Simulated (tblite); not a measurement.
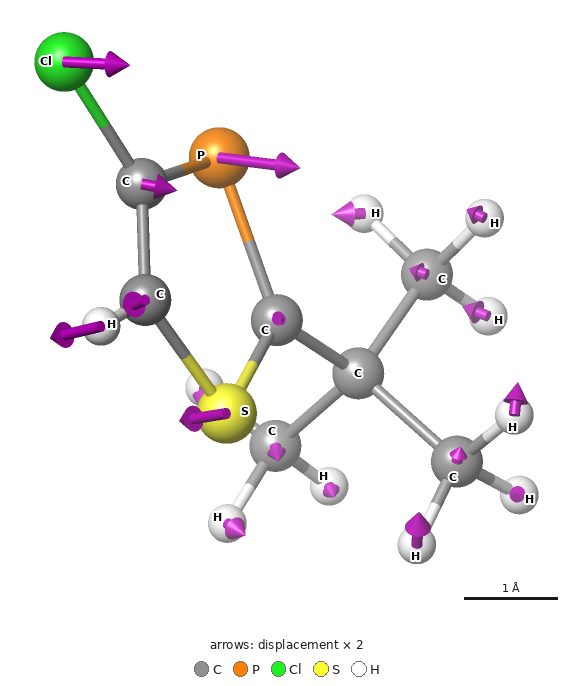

A relaxation of C7H10ClPS. The starting structure is drawn; purple arrows show the displacements, 2 times their true length. The two geometries are superimposed by the best rigid fit.

Style: ball-and-stick. Shown from a free direction.

All numbers below come from GFN2-xTB geometry optimisation, gas phase in tblite. 

> What did the optimiser do to the structure, and how much energy did it gain?

The energy falls by 0.528 eV in 107 geometry steps. The atom that moves furthest after the best rigid fit is the P atom (0.50 Å). Largest moves by element: P 0.50 Å, H 0.42 Å, S 0.40 Å, Cl 0.39 Å, C 0.24 Å. Some distances before and after: C–P 1.869 → 1.714 Å, C–P 1.828 → 1.780 Å, C–C 1.545 → 1.506 Å, C–C 1.388 → 1.354 Å. Among the angles between lasting bonds that change: C–C–C 113.3° → 109.6°, H–C–H 105.5° → 108.6°, C–C–S 120.8° → 117.7°. Among other motions, torsion angles change about C–C by about 20°.
